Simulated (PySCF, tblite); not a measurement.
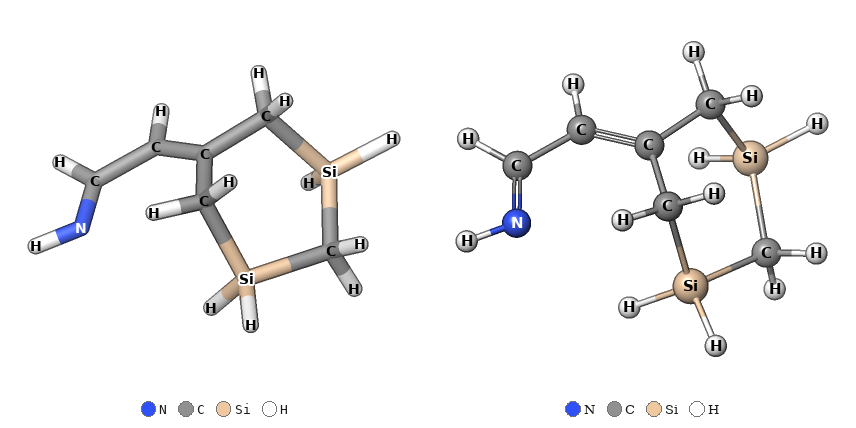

The same structure drawn twice, from different directions.

The geometry was computed by an optimisation with GFN2-xTB. A GFN2-xTB frequency run at this geometry shows a minimum.

Description:

It has 22 atoms: 6 carbon, 13 hydrogen, 1 nitrogen and 2 silicon (C₆H₁₃NSi₂). Its SMILES string is `[H]/N=C/C=C1C[SiH2]C[SiH2]C1`. Independent rings (smallest set): 1 of 6 members. Among its groups: alkene, imine, Si–H bond. This geometry has C1 symmetry. Coordination: 1 N bent; 3 C trigonal planar; 3 C tetrahedral; 2 Si tetrahedral.

More results for the same structure follow; atom numbers are the same in all pictures, views and colours differ.

## Quadrupole coupling

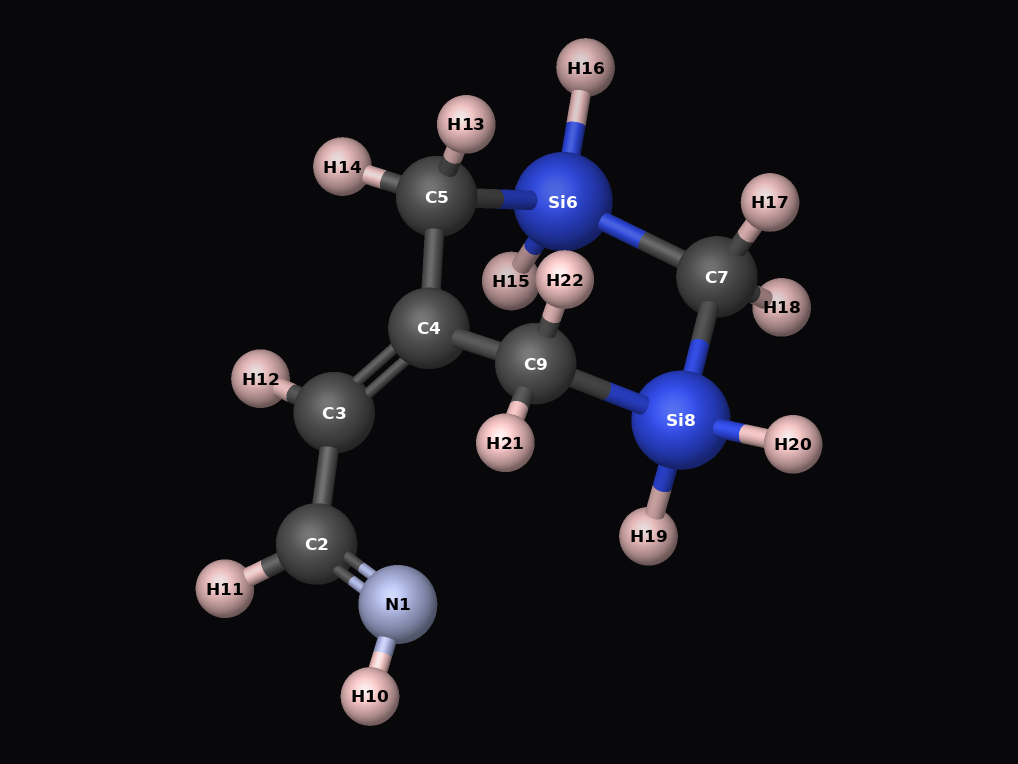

A GFN2-xTB frequency run at this geometry shows a minimum. Electric field gradients from the ground-state density, PBE0/pcSseg-1 (PySCF 2.14.0), non-relativistic apart from any core potentials.

Give the largest field-gradient component, the quadrupole coupling constant and the asymmetry for 14N at N1 (Q = 20.44 mb).

```json
{"atom": "N1", "V_zz (a.u.)": "−0.935", "e²qQ/h (MHz)": "−4.49", "η": "0.21"}
```

## Electronic properties

A GFN2-xTB frequency run at this geometry shows a minimum. Properties computed with PBE0/pcSseg-1, gas phase (PySCF 2.14.0).

What does the calculation give?

- dipole moment: 0.97 D
- HOMO energy (Kohn–Sham orbital): −6.45 eV
- LUMO energy (Kohn–Sham orbital): −1.06 eV
- HOMO–LUMO gap: 5.39 eV

## Charges

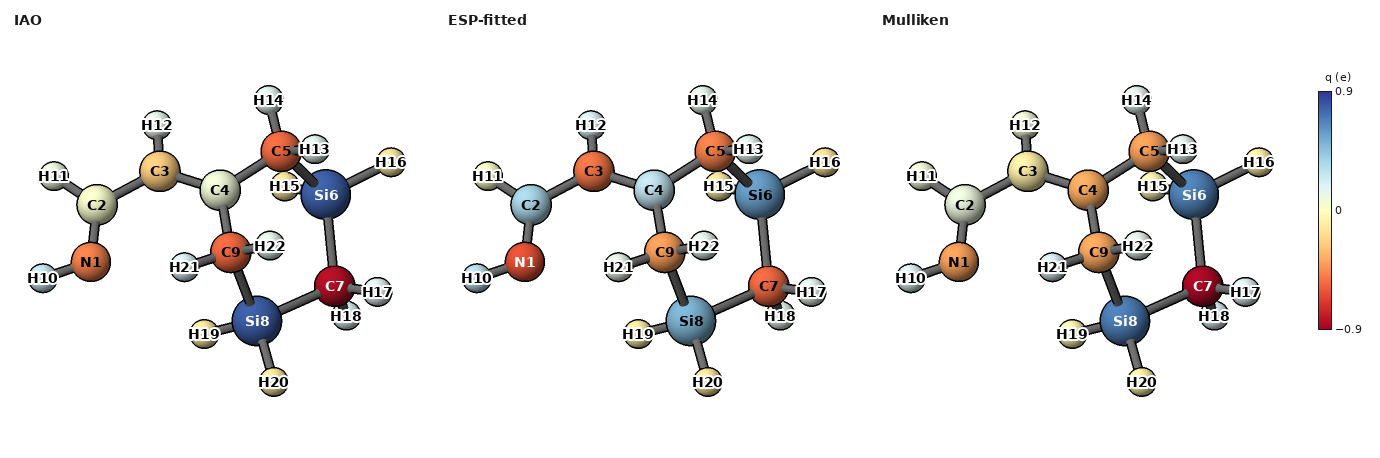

Atomic charges of one calculation by 3 schemes, on one colour scale. A GFN2-xTB frequency run at this geometry shows a minimum. Level of theory: PBE0/pcSseg-1 (PySCF 2.14.0).

**On which atom do the schemes disagree most?**

On C4 (from −0.36 to 0.28 e).

List the charges (e), one line for each set of equivalent atoms.

```
atom    IAO  ESP-fitted  Mulliken
  N1  −0.47       −0.62     −0.39
  C2   0.04        0.36      0.10
  C3  −0.24       −0.51     −0.09
  C4   0.08        0.28     −0.36
  C5  −0.54       −0.48     −0.39
 Si6   0.77        0.58      0.67
  C7  −0.83       −0.54     −0.86
 Si8   0.78        0.50      0.68
  C9  −0.55       −0.40     −0.37
 H10   0.25        0.30      0.17
 H11   0.11        0.02      0.08
 H12   0.14        0.18      0.07
 H13   0.15        0.15      0.15
 H14   0.15        0.14      0.15
 H15  −0.12       −0.12     −0.06
 H16  −0.13       −0.15     −0.08
 H17   0.16        0.14      0.17
 H18   0.16        0.13      0.17
 H19  −0.11       −0.09     −0.05
 H20  −0.12       −0.13     −0.08
 H21   0.19        0.13      0.18
 H22   0.14        0.14      0.14
```

## Ring current

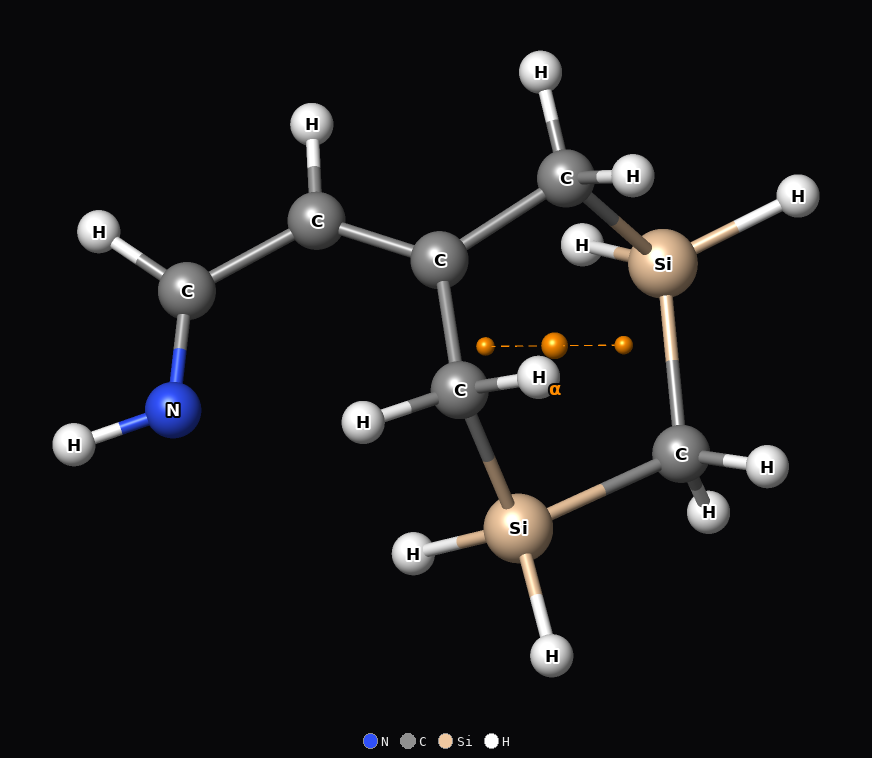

The small points mark where nucleus-independent chemical shifts (NICS) were computed: at the centre of each lettered ring and 1 Å above and below it. A GFN2-xTB frequency run at this geometry shows a minimum. Level of theory: GIAO PBE0/pcSseg-1 NMR shielding, non-relativistic, gas phase (PySCF 2.14.0).

Give NICS(0), NICS(1) and the out-of-plane component NICS(1)zz for each ring (means of the two sides).

```csv
ring,members,NICS(0),NICS(1),NICS(1)zz
α,C4Si2,−2.9,−2.8,2.7
```

Values in ppm.

**What do the values say about the ring currents?**

Ring α: weak, as in a non-aromatic ring. NICS is one index among several.

Mulliken values depend strongly on the basis set and can even reverse the polarity of a bond. The geometry is semi-empirical. Around Si such bond lengths and angles can be off by a tenth of an ångström or more and by several degrees, and values that hang on the shape move with them.

Wall times with 22 atoms in the input: PBE0/pcSseg-1 NMR shielding in PySCF, 99 s, on one thread of Arm Neoverse N1. Time covers all that its run computed. The hosts were shared, so the times are rough.
